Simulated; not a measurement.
# Ho4Pd: a trial structure relaxed

Where does this trial cell of Ho4Pd go when cell and atoms are let free?

Computed with an electronic-structure code (DFT PBE, scalar-relativistic, plane waves, PAW; 4f electrons in the core of a trivalent norm-conserving potential, unless a step's input says otherwise).

1 further run of the same task is left out (it didn't finish).

**1. The system as given**

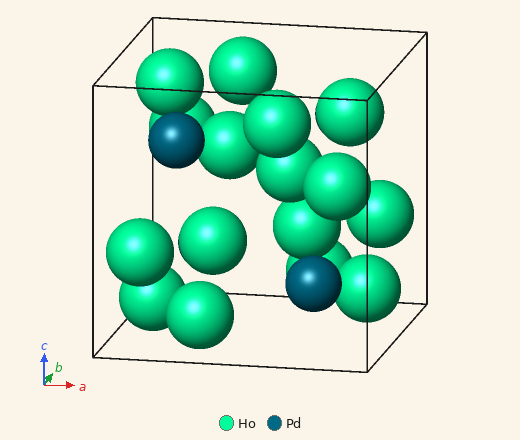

The starting structure, seen slightly off an axis (holmium green, palladium blue). The cell drawn here is the conventional one.

As a file:

```
CELL_PARAMETERS angstrom
0.00000 3.80363 3.80363
3.80363 0.00000 3.80363
3.80363 3.80363 0.00000
ATOMIC_POSITIONS crystal
Ho 0.64062 0.64062 0.64062
Ho 0.64062 0.64062 0.07814
Ho 0.64062 0.07814 0.64062
Ho 0.07814 0.64062 0.64062
Pd 0.25000 0.25000 0.25000
```

A structure generator made this guess: random cell by space group and Wyckoff sites (F-43m, No. 216). Its size is a rough estimate.

**2. The guess as it stands, on a coarse mesh**

The input, input.yaml:

```yaml
crystal:
  lattice:
    - [0.0, 3.80362755, 3.80362755]
    - [3.80362755, 0.0, 3.80362755]
    - [3.80362755, 3.80362755, 0.0]
  atoms:
    - { symbol: Ho, position: [0.64062043, 0.64062043, 0.64062043] }
    - { symbol: Ho, position: [0.64062043, 0.64062043, 0.07813871] }
    - { symbol: Ho, position: [0.64062043, 0.07813871, 0.64062043] }
    - { symbol: Ho, position: [0.07813871, 0.64062043, 0.64062043] }
    - { symbol: Pd, position: [0.25, 0.25, 0.25] }
basis:
  ecutwfc: 690
kpoints:
  mp_grid: { grid: [4, 4, 4] }
hamiltonian:
  xc: pbe
  pseudopotentials:
    kind: paw
    paw: { Ho: "pseudopotentials/pbe/nc/lanthanide_3plus/Ho.nc.paw" }
scf:
  occupations: { method: gaussian, width: 0.1 }
  lower_state_search: "off"
output:
  forces: true
  stress: true
  eigenvalues: true
```

Command:

```console
$ dft run input.yaml --threads 1 --pin off --max-ram 2560MiB --backend cpu --events-out ev --progress --plain --runs-dir out
```

Log, shortened:

```text
Warning: RAYON_NUM_THREADS=1 ignored (pool sized by the plan → 1); use --threads N
Ho: read from a norm-conserving record beside PAW files; such a site has no one-centre terms, and under a hybrid no exact exchange with its core (scaled_semilocal), whatever hamiltonian.pseudopotentials.frozen_core_exchange says
[...]
Pseudopotentials: kind: paw
Pseudopotential: Ho, nc, valence charge 11, recommended cutoff 680.284656 eV (normal), <dir>
Pseudopotential: Pd, paw, valence charge 18, recommended cutoff 420 eV (normal), Pd.paw
Functional definition: PBE
[...]
Crystal: 5 atoms, lattice volume = 110.059 Å³
Basis set: ecut = 690 eV, 4573 PW (Γ), exchange–correlation on 96×96×96 points (8 copies of the dense FFT grid, shifted against one another)
[...]
SCF converged after 11 iterations
Free energy (F): -11766.437819 eV
[...]
E sigma→0 (E₀):  -11766.413246 eV
Entropy (-TS):   -0.049145 eV (-9.829 meV/atom)
Fermi energy:    14.015178 eV
[...]
--- Forces (eV/Å), atoms counted from 1 ---
  atom   1  Ho    -5.35338815    -5.35338815    -5.35338815
  atom   2  Ho     5.35338815     5.35338815    -5.35338815
  atom   3  Ho     5.35338815    -5.35338815     5.35338815
  atom   4  Ho    -5.35338815     5.35338815     5.35338815
  atom   5  Pd     0.00000000     0.00000000     0.00000000
[...]
--- Stress (GPa, compression-positive) ---
       31.383011      -0.000000      -0.000000
       -0.000000      31.383011       0.000000
       -0.000000       0.000000      31.383011
  P = ⅓ Tr σ = 31.3830 GPa (313.830 kbar)
--- Band table (eV; the first three rows and the last of 8) ---
[...]
```

Run time: 7.3 s. Hardware: 1 thread of Arm Neoverse V1, shared host; peak memory 0.37 GiB.

From the probe: pressure 31.4 GPa, largest force 9.27 eV/Å, gap on this mesh none (metal). A guess like this is first relaxed loosely on the coarse mesh.

(Part 1 of 4 ends here.)
